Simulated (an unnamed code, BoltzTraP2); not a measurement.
# Strain and the band edges of CdSnS2 (invented, alpha-NaFeO2 type)

What does a small strain do to the gap and valleys of CdSnS2 (invented, alpha-NaFeO2 type)? The cell was relaxed beforehand at this level; its volume lies 5.6 % over that of the starting entry.

Main program and level: unnamed code; DFT PBE, scalar-relativistic, plane waves, PAW.

## Step 1: The structure

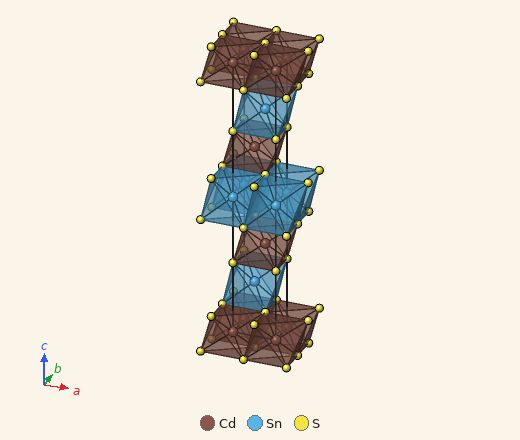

The cell as given, slightly off an axis (cadmium brown, tin blue, sulfur yellow). This picture shows the conventional cell, with its axes. Some periodic images of atoms are drawn too.

As a file:

```cif
data_structure
_symmetry_space_group_name_H-M 'R-3m:H'
_symmetry_Int_Tables_number 166
_cell_length_a 4.0349
_cell_length_b 4.0349
_cell_length_c 19.5218
_cell_angle_alpha 90.000
_cell_angle_beta 90.000
_cell_angle_gamma 120.000
_cell_volume 275.24
loop_
_atom_site_label
_atom_site_type_symbol
_atom_site_symmetry_multiplicity
_atom_site_Wyckoff_symbol
_atom_site_fract_x
_atom_site_fract_y
_atom_site_fract_z
_atom_site_occupancy
Cd1 Cd 3 a 0.00000 0.00000 0.00000 1
Sn1 Sn 3 b 0.66667 0.33333 0.83333 1
S1 S 6 c 0.33333 0.66667 0.92251 1
```

## Step 2: Tighter thresholds

The runs that follow take small differences, which need a base closer to rest than an ordinary relaxation gives.

Contents of input.yaml:

```yaml
crystal:
  lattice:
    - [2.0174439463, 1.1647719738, 6.5072546522]
    - [-2.0174439463, 1.1647719738, 6.5072546522]
    - [0.0, -2.3295434426, 6.5072547426]
  atoms:
    - { symbol: Cd, position: [1.0, 0.0, 0.0] }
    - { symbol: Sn, position: [0.5, 0.5, 0.5] }
    - { symbol: S, position: [0.2558395048, 0.2558395048, 0.2558395048] }
    - { symbol: S, position: [0.7441604952, 0.7441604952, 0.7441604952] }
kpoints:
  mp_grid: { grid: [12, 12, 12] }
hamiltonian:
  xc: pbe
scf:
  occupations: { method: fixed }
output:
  forces: true
  stress: true
  eigenvalues: true
  write_density: true
  write_potential: true
  elf: true
  volumetric_format: npy
relax:
  adjacent_minimum: "off"
  f_tol: 0.001
  max_steps: 60
  cell: { stress_tol: 0.01 }
```

Started as:

```
> dft run input.yaml --threads 2 --pin off --max-ram 5120MiB --backend cpu --events-out ev --progress --plain --runs-dir out
```

Numbers of over 12 decimals in the logs are rounded to 6 here.

The program printed:

```text
[...]
cell:  # Å, volume = 91.7469 Å³
    - [2.017444, 1.164772, 6.507255]
    - [-2.017444, 1.164772, 6.507255]
    - [0.0, -2.329543, 6.507255]
  atoms:
    - { symbol: Cd, position: [1.000000, 0.0, -5.551115123125783e-17] }
    - { symbol: Sn, position: [0.5, 0.5, 0.5] }
    - { symbol: S, position: [0.2558395048, 0.2558395048, 0.2558395048] }
    - { symbol: S, position: [0.744160, 0.744160, 0.744160] }
[key lines of the parts left out:]
SCF converged after 5 iterations
Free energy (F): -16084.611670 eV
Fermi energy:    9.197445 eV
P = ⅓ Tr σ = -0.0006 GPa (-0.006 kbar)
```

The job ended after 24 s (2 threads of Intel Xeon Platinum 8375C at 2.90GHz (Ice Lake), shared host; peak memory 0.72 GiB; 43 s of CPU time).

Little changed from the start: no atom moved by 0.005 Å and no cell edge by 0.1 %.

Numbers from this step:

| Item | Value |
| --- | --- |
| free energy | -16084.6117 eV |
| pressure | -5.71e-4 GPa |
| energy per atom | -4021.1529 eV |
| volume per atom | 22.94 Å³ |
| VBM k | 0.4167, -0.5, -0.5 |
| CBM k | 0, 0, -0.5 |
| gap on the ground-state mesh | 0.4007 eV |
| direct gap on the ground-state mesh | 0.7303 eV |

## Step 3: Effective masses

Central differences along 13 directions give the curvature at each extremum. Two step lengths are used, which the caption names.

input.yaml, the sections that differ from step 2:

```yaml
scf:
  occupations: { method: gaussian, width: 0.01 }
  n_extra_bands: 10
output:
  eigenvalues: true
  eigenstates:
    kpoints:
      - [0.0, 0.0, -0.5]
      - [0.002568689, -0.002568689, -0.5]
      - [0.001483034, 0.001483034, -0.502966067]
      - [0.008285294, 0.008285294, -0.491714706]
      - [0.002865001, -0.000767674, -0.502097326]
      - [0.000767674, -0.002865001, -0.497902674]
      - [0.007674925, 0.00404225, -0.494141412]
      - [-0.00404225, -0.007674925, -0.505858588]
      [... 257 more points cut here ...]
checkpoint:
  read: start.run
  write: ck
  compress: false
  write_wavefunctions: false
  write_every: 100000
# crystal, kpoints, hamiltonian: as in step 2
# relax: removed
```

The program printed:

```text
Warning: checkpoint.read: basis.xc_grid differs: saved 2, current 1 (points along each axis for each point of the dense box; where the key is left out runs that use forces, runs that use the stress, dielectric runs by a finite field, finite-displacement phonons, runs of phonons.displacement_patterns under a GGA or a meta-GGA, phonons by method: dfpt, dielectric runs by the response, runs on support functions, runs on [...]
[...]
--- Band table (eV; the first three rows and the last of 189) ---
  k-point 0: bands = [... 19 lower, 7.1128, 7.1128, 7.5654, 7.5654, 10.3818, 11.8032, 11.8032, 12.5651, ... 6 higher]
  k-point 1: bands = [... 19 lower, 7.0719, 7.2276, 7.4669, 7.8441, 10.6993, 11.1646, 11.9449, 13.3195, ... 6 higher]
  k-point 2: bands = [... 19 lower, 6.9595, 7.0919, 7.2276, 8.5901, 10.4188, 11.5594, 12.2795, 13.5098, ... 6 higher]
  k-point 188: bands = [... 19 lower, 7.2233, 7.3860, 7.3860, 9.1177, 9.8480, 12.4367, 12.4367, 13.1404, ... 6 higher]
[key lines of the parts left out:]
SCF converged after 6 iterations
Free energy (F): -16084.611677 eV
Fermi energy:    9.397861 eV
```

Wall time 17 s (2 threads); peak memory 0.69 GiB; 34 s of CPU time.

Numbers from this step:

```yaml
gap: 0.3727 eV
least_direct_gap_at_the_extrema: 0.7303 eV
```

Principal masses from central differences at 0.008 and 0.03 1/Å; none where several bands meet, where no mass tensor could be fitted or where the gap at the point is too small for a parabola. Band extrema:

```csv
band,point,k1,k2,k3,valleys in the zone,degeneracy,E - E_VBM (eV),direct gap there (eV),m1 (m_e),m2 (m_e),m3 (m_e),DOS mass of one valley (m_e),conductivity mass (m_e),non-parabolicity (1/eV)
conduction,L,0,0,-0.5,3,1,0.3727,1.705,0.155,0.177,0.587,0.253,0.217,-
conduction,"(0.25,0.5,0.75)",0.2497,0.5,-0.2497,6,1,0.468,1.953,0.183,0.222,0.388,0.251,0.239,-
conduction,T,-0.5,-0.5,-0.5,1,1,0.6226,0.7303,0.187,0.187,0.224,0.199,0.198,-
valence,"(0.44,0.5,0.56)",0.4441,-0.5,-0.4441,6,1,0,1.127,0.258,0.371,25.6,1.35,0.454,-
valence,Γ-S_0 0.56,0,0.1927,-0.1927,6,1,-0.1444,1.939,0.151,0.704,1.18,0.501,0.338,-
```

The refined gap is 0.373 eV, 28 meV under the value on the ground-state mesh, which misses an extremum.

## Step 4: Strained cell: uniform, +0.5 %

Uniform scaling of the cell gives the volume potentials and the stiffness against it.

The cell differs from the one that the last finished run ended in (a 6.912 → 6.946 Å, b 6.912 → 6.946 Å, c 6.912 → 6.946 Å).

Contents of input.yaml:

```yaml
crystal:
  lattice:
    - [2.027531166, 1.1705958337, 6.5397909255]
    - [-2.027531166, 1.1705958337, 6.5397909255]
    - [0.0, -2.3411911598, 6.5397910163]
  atoms:
    - { symbol: Cd, position: [1.0, 0.0, 0.0] }
    - { symbol: Sn, position: [0.5, 0.5, 0.5] }
    - { symbol: S, position: [0.2558395048, 0.2558395048, 0.2558395048] }
    - { symbol: S, position: [0.7441604952, 0.7441604952, 0.7441604952] }
kpoints:
  mp_grid: { grid: [9, 9, 9] }
hamiltonian:
  xc: pbe
scf:
  occupations: { method: gaussian, width: 0.01 }
  n_extra_bands: 7
output:
  forces: true
  stress: true
  eigenvalues: true
  eigenstates:
    kpoints:
      - [0.0, 0.0, 0.5]
      - [0.0, 0.5, 0.0]
      - [0.5, 0.0, 0.0]
      - [-0.24970334, -0.499969148, 0.24974458]
      - [-0.24970334, 0.24974458, -0.499969148]
      - [-0.499969148, -0.24970334, 0.24974458]
      - [0.5, 0.5, 0.5]
      - [-0.444050798, 0.5, 0.444050798]
      - [-0.444050798, 0.444050798, 0.5]
      - [0.5, -0.444050798, 0.444050798]
  write_potential: true
  volumetric_format: npy
relax:
  adjacent_minimum: "off"
  f_tol: 0.002
  max_steps: 30
```

The program printed:

```text
[...]
--- Relaxed structure (2 steps of the walk, 2 accepted, 0 SCFs on fresh bases) ---
  F+E_penalty+E_count = -16084.60755348 eV   max|allowed force component| = 1.839e-3 eV/Å
  atoms:
    - { symbol: Cd, position: [1.0, 0.0, -5.551115123125783e-17] }
    - { symbol: Sn, position: [0.5, 0.5, 0.500000] }
    - { symbol: S, position: [0.255840, 0.255840, 0.255840] }
    - { symbol: S, position: [0.7441604952, 0.7441604952, 0.7441604952] }
[key lines of the parts left out:]
SCF converged after 6 iterations
Free energy (F): -16084.607553 eV
Fermi energy:    9.208803 eV
P = ⅓ Tr σ = -0.9096 GPa (-9.096 kbar)
```

Run time: 9.4 s. Hardware: 2 threads; peak memory 0.58 GiB; 18 s of CPU time.

Hardly anything moved in the relaxation; the energy changed by under 0.2 meV an atom.

From the run's Fermi level; bands 1 to 23 are filled. Levels at the listed points:

```csv
k1,k2,k3,band 21 (eV),band 22 (eV),band 23 (eV),band 24 (eV),band 25 (eV),band 26 (eV)
0,0,0.5,-2.949,-2.809,-1.536,0.1689,2.853,3.477
0,0.5,0,-2.949,-2.809,-1.536,0.1689,2.853,3.477
0.5,0,0,-2.949,-2.809,-1.536,0.1689,2.853,3.477
-0.2497,-0.5,0.2497,-2.896,-2.786,-1.689,0.2637,2.804,3.302
-0.2497,0.2497,-0.5,-2.896,-2.786,-1.689,0.2637,2.804,3.302
-0.5,-0.2497,0.2497,-2.896,-2.786,-1.689,0.2637,2.804,3.302
0.5,0.5,0.5,-2.017,-2.017,-0.344,0.3868,2.977,2.977
-0.4441,0.5,0.4441,-2.007,-1.973,-0.2405,0.8862,2.58,2.84
-0.4441,0.4441,0.5,-2.007,-1.973,-0.2405,0.8862,2.58,2.84
0.5,-0.4441,0.4441,-2.007,-1.973,-0.2405,0.8862,2.58,2.84
```

The pressure is -0.91 GPa.

## Step 5: Strained cell: uniform, -0.5 %

The opposite sign, so that central differences cancel the even orders.

The cell differs from the one that the last finished run ended in (a 6.946 → 6.877 Å, b 6.946 → 6.877 Å, c 6.946 → 6.877 Å).

Changes to input.yaml since step 4:

```diff
@@ -2,5 +2,5 @@
   lattice:
-    - [2.027531166, 1.1705958337, 6.5397909255]
-    - [-2.027531166, 1.1705958337, 6.5397909255]
-    - [0.0, -2.3411911598, 6.5397910163]
+    - [2.0073567266, 1.1589481139, 6.4747183789]
+    - [-2.0073567266, 1.1589481139, 6.4747183789]
+    - [0.0, -2.3178957254, 6.4747184689]
   atoms:
```

The program printed:

```text
[...]
Crystal: 4 atoms, lattice volume = 90.378 Å³
Basis set: ecut = 420 eV, 1761 PW (Γ), FFT grids on a1−a2, a2, −a2+a3, exchange–correlation on 54×96×54 points (8 copies of the dense FFT grid, shifted against one another)
Bands: 30, of which v1, the nominal top of the filled ones, is band 23 counted from 1 (22 counted from 0)
Symmetry: 12 space group operations
[...]
--- Relaxed structure (3 steps of the walk, 3 accepted, 0 SCFs on fresh bases) ---
  F+E_penalty+E_count = -16084.60742017 eV   max|allowed force component| = 2.326e-6 eV/Å
  atoms:
    - { symbol: Cd, position: [1.0, 0.0, 5.551115123125783e-17] }
    - { symbol: Sn, position: [0.5, 0.5, 0.500000] }
    - { symbol: S, position: [0.255819, 0.255819, 0.255819] }
    - { symbol: S, position: [0.744181, 0.744181, 0.744181] }
[key lines of the parts left out:]
SCF converged after 7 iterations
Free energy (F): -16084.607420 eV
Fermi energy:    9.691821 eV
P = ⅓ Tr σ = 0.9767 GPa (9.767 kbar)
```

It took 13 s on 2 threads; peak memory 0.57 GiB; 25 s of CPU time.

No atom moved by 0.005 Å in the relaxation.

From the run's Fermi level; bands 1 to 23 are filled. Levels at the listed points:

```csv
k1,k2,k3,band 21 (eV),band 22 (eV),band 23 (eV),band 24 (eV),band 25 (eV),band 26 (eV)
0,0,0.5,-3.097,-2.934,-1.573,0.1305,2.892,3.533
0,0.5,0,-3.097,-2.934,-1.573,0.1305,2.892,3.533
0.5,0,0,-3.097,-2.934,-1.573,0.1305,2.892,3.533
-0.2497,-0.5,0.2497,-3.028,-2.924,-1.724,0.2257,2.83,3.34
-0.2497,0.2497,-0.5,-3.028,-2.924,-1.724,0.2257,2.83,3.34
-0.5,-0.2497,0.2497,-3.028,-2.924,-1.724,0.2257,2.83,3.34
0.5,0.5,0.5,-2.108,-2.108,-0.3156,0.4138,3,3
-0.4441,0.5,0.4441,-2.106,-2.062,-0.2031,0.9231,2.581,2.85
-0.4441,0.4441,0.5,-2.106,-2.062,-0.2031,0.9231,2.581,2.85
0.5,-0.4441,0.4441,-2.106,-2.062,-0.2031,0.9231,2.581,2.85
```

The pressure is 0.98 GPa.

## Step 6: Strained cell: along x, +0.5 %

A stretch along x gives the potentials and stresses for that axis.

The cell differs from the one that the last finished run ended in (a 6.877 → 6.915 Å, b 6.877 → 6.915 Å, c 6.877 → 6.912 Å).

Changes to input.yaml since step 5:

```diff
@@ -2,5 +2,5 @@
   lattice:
-    - [2.0073567266, 1.1589481139, 6.4747183789]
-    - [-2.0073567266, 1.1589481139, 6.4747183789]
-    - [0.0, -2.3178957254, 6.4747184689]
+    - [2.027531166, 1.1647719738, 6.5072546522]
+    - [-2.027531166, 1.1647719738, 6.5072546522]
+    - [0.0, -2.3295434426, 6.5072547426]
   atoms:
```

The program printed:

```text
[...]
Crystal: 4 atoms, lattice volume = 92.206 Å³
Basis set: ecut = 420 eV, 1799 PW (Γ), FFT grids on a1−a2, a2, −a2+a3, exchange–correlation on 60×96×60 points (8 copies of the dense FFT grid, shifted against one another)
Bands: 30, of which v1, the nominal top of the filled ones, is band 23 counted from 1 (22 counted from 0)
Symmetry: 4 space group operations
[...]
--- Relaxed structure (2 steps of the walk, 2 accepted, 0 SCFs on fresh bases) ---
  F+E_penalty+E_count = -16084.61084758 eV   max|allowed force component| = 9.787e-4 eV/Å
  atoms:
    - { symbol: Cd, position: [1.0, -5.551115123125783e-17, -5.551115123125783e-17] }
    - { symbol: Sn, position: [0.5, 0.5, 0.500000] }
    - { symbol: S, position: [0.255437, 0.255437, 0.256640] }
    - { symbol: S, position: [0.744563, 0.744563, 0.743360] }
[key lines of the parts left out:]
SCF converged after 6 iterations
Free energy (F): -16084.610848 eV
Fermi energy:    9.360041 eV
P = ⅓ Tr σ = -0.3157 GPa (-3.157 kbar)
```

Elapsed: 21 s, on 2 threads; peak memory 0.75 GiB.

No atom moved by 0.005 Å in the relaxation.

From the run's Fermi level; bands 1 to 23 are filled. Levels at the listed points:

```csv
k1,k2,k3,band 21 (eV),band 22 (eV),band 23 (eV),band 24 (eV),band 25 (eV),band 26 (eV)
0,0,0.5,-3.013,-2.869,-1.555,0.1442,2.868,3.488
0,0.5,0,-2.987,-2.837,-1.529,0.1729,2.897,3.517
0.5,0,0,-2.987,-2.837,-1.529,0.1729,2.897,3.517
-0.2497,-0.5,0.2497,-2.926,-2.814,-1.694,0.2618,2.823,3.304
-0.2497,0.2497,-0.5,-2.924,-2.823,-1.684,0.2693,2.843,3.339
-0.5,-0.2497,0.2497,-2.926,-2.814,-1.694,0.2618,2.823,3.304
0.5,0.5,0.5,-2.058,-2.035,-0.3287,0.3968,2.971,2.998
-0.4441,0.5,0.4441,-2.036,-2.002,-0.2222,0.8982,2.584,2.846
-0.4441,0.4441,0.5,-2.039,-1.993,-0.2265,0.8981,2.577,2.842
0.5,-0.4441,0.4441,-2.036,-2.002,-0.2222,0.8982,2.584,2.846
```

## Step 7: Strained cell: along x, -0.5 %

The opposite sign, so that central differences cancel the even orders.

The cell differs from the one that the last finished run ended in (γ 34.1 → 33.8°; other edges change by under 0.2 %).

Changes to input.yaml since step 6:

```diff
@@ -2,4 +2,4 @@
   lattice:
-    - [2.027531166, 1.1647719738, 6.5072546522]
-    - [-2.027531166, 1.1647719738, 6.5072546522]
+    - [2.0073567266, 1.1647719738, 6.5072546522]
+    - [-2.0073567266, 1.1647719738, 6.5072546522]
     - [0.0, -2.3295434426, 6.5072547426]
```

The program printed:

```text
[...]
Crystal: 4 atoms, lattice volume = 91.288 Å³
Basis set: ecut = 420 eV, 1779 PW (Γ), FFT grids on a1−a2, a2, −a2+a3, exchange–correlation on 54×96×54 points (8 copies of the dense FFT grid, shifted against one another)
Bands: 30, of which v1, the nominal top of the filled ones, is band 23 counted from 1 (22 counted from 0)
Symmetry: 4 space group operations
[...]
--- Relaxed structure (2 steps of the walk, 2 accepted, 0 SCFs on fresh bases) ---
  F+E_penalty+E_count = -16084.61082961 eV   max|allowed force component| = 6.670e-4 eV/Å
  atoms:
    - { symbol: Cd, position: [1.0, -1.1102230246251565e-16, -1.1102230246251565e-16] }
    - { symbol: Sn, position: [0.5, 0.5, 0.500000] }
    - { symbol: S, position: [0.256241, 0.256241, 0.255035] }
    - { symbol: S, position: [0.743759, 0.743759, 0.744965] }
[key lines of the parts left out:]
SCF converged after 6 iterations
Free energy (F): -16084.610830 eV
Fermi energy:    9.527699 eV
P = ⅓ Tr σ = 0.3253 GPa (3.253 kbar)
```

Elapsed: 21 s, on 2 threads; peak memory 0.74 GiB; 42 s of CPU time.

Hardly anything moved in the relaxation; the energy changed by under 0.2 meV an atom.

From the run's Fermi level; bands 1 to 23 are filled. Levels at the listed points:

```csv
k1,k2,k3,band 21 (eV),band 22 (eV),band 23 (eV),band 24 (eV),band 25 (eV),band 26 (eV)
0,0,0.5,-3.023,-2.863,-1.545,0.1656,2.885,3.531
0,0.5,0,-3.049,-2.895,-1.571,0.1363,2.855,3.501
0.5,0,0,-3.049,-2.895,-1.571,0.1363,2.855,3.501
-0.2497,-0.5,0.2497,-2.989,-2.885,-1.711,0.2376,2.818,3.347
-0.2497,0.2497,-0.5,-2.99,-2.877,-1.722,0.2303,2.799,3.311
-0.5,-0.2497,0.2497,-2.989,-2.885,-1.711,0.2376,2.818,3.347
0.5,0.5,0.5,-2.08,-2.056,-0.3231,0.4125,2.988,3.016
-0.4441,0.5,0.4441,-2.069,-2.02,-0.2141,0.9199,2.586,2.856
-0.4441,0.4441,0.5,-2.064,-2.033,-0.2096,0.9198,2.595,2.858
0.5,-0.4441,0.4441,-2.069,-2.02,-0.2141,0.9199,2.586,2.856
```

## Step 8: Strained cell: along z, +0.5 %

A stretch along z gives the potentials and stresses for that axis.

The cell differs from the one that the last finished run ended in (a 6.909 → 6.942 Å, b 6.909 → 6.942 Å, c 6.912 → 6.942 Å).

Changes to input.yaml since step 7:

```diff
@@ -2,5 +2,5 @@
   lattice:
-    - [2.0073567266, 1.1647719738, 6.5072546522]
-    - [-2.0073567266, 1.1647719738, 6.5072546522]
-    - [0.0, -2.3295434426, 6.5072547426]
+    - [2.0174439463, 1.1647719738, 6.5397909255]
+    - [-2.0174439463, 1.1647719738, 6.5397909255]
+    - [0.0, -2.3295434426, 6.5397910163]
   atoms:
```

The program printed:

```text
[...]
Crystal: 4 atoms, lattice volume = 92.206 Å³
Basis set: ecut = 420 eV, 1779 PW (Γ), FFT grids on a1−a2, a2, −a2+a3, exchange–correlation on 54×96×54 points (8 copies of the dense FFT grid, shifted against one another)
Bands: 30, of which v1, the nominal top of the filled ones, is band 23 counted from 1 (22 counted from 0)
Symmetry: 12 space group operations
[...]
--- Relaxed structure (2 steps of the walk, 2 accepted, 0 SCFs on fresh bases) ---
  F+E_penalty+E_count = -16084.61089698 eV   max|allowed force component| = 1.771e-3 eV/Å
  atoms:
    - { symbol: Cd, position: [1.0, 0.0, 0.0] }
    - { symbol: Sn, position: [0.500000, 0.500000, 0.500000] }
    - { symbol: S, position: [0.255872, 0.255872, 0.255872] }
    - { symbol: S, position: [0.744128, 0.744128, 0.744128] }
[key lines of the parts left out:]
SCF converged after 6 iterations
Free energy (F): -16084.610897 eV
Fermi energy:    9.371519 eV
P = ⅓ Tr σ = -0.2984 GPa (-2.984 kbar)
```

It took 9.9 s on 2 threads; peak memory 0.56 GiB; 19 s of CPU time.

From the run's Fermi level; bands 1 to 23 are filled. Levels at the listed points:

```csv
k1,k2,k3,band 21 (eV),band 22 (eV),band 23 (eV),band 24 (eV),band 25 (eV),band 26 (eV)
0,0,0.5,-2.991,-2.84,-1.558,0.1552,2.832,3.482
0,0.5,0,-2.991,-2.84,-1.558,0.1552,2.832,3.482
0.5,0,0,-2.991,-2.84,-1.558,0.1552,2.832,3.482
-0.2497,-0.5,0.2497,-2.956,-2.848,-1.712,0.239,2.787,3.324
-0.2497,0.2497,-0.5,-2.956,-2.848,-1.712,0.239,2.787,3.324
-0.5,-0.2497,0.2497,-2.956,-2.848,-1.712,0.239,2.787,3.324
0.5,0.5,0.5,-2.035,-2.035,-0.3355,0.4051,2.998,2.998
-0.4441,0.5,0.4441,-2.034,-1.994,-0.2273,0.9108,2.591,2.854
-0.4441,0.4441,0.5,-2.034,-1.994,-0.2273,0.9108,2.591,2.854
0.5,-0.4441,0.4441,-2.034,-1.994,-0.2273,0.9108,2.591,2.854
```

(Continued in part 2 of 2.)

[Launcher and loader lines and one remark on files are left out of these logs.]

[Logs are printed without paths, hosts, clocks, repeated set-up lines and the standing remarks that a program may print on its own settings, such as how far it seeks lower states.]

[Hosts, paths, dates, database ids (printed as entryN), source tags and the programs' standing remarks are cut or masked in the printed files.]
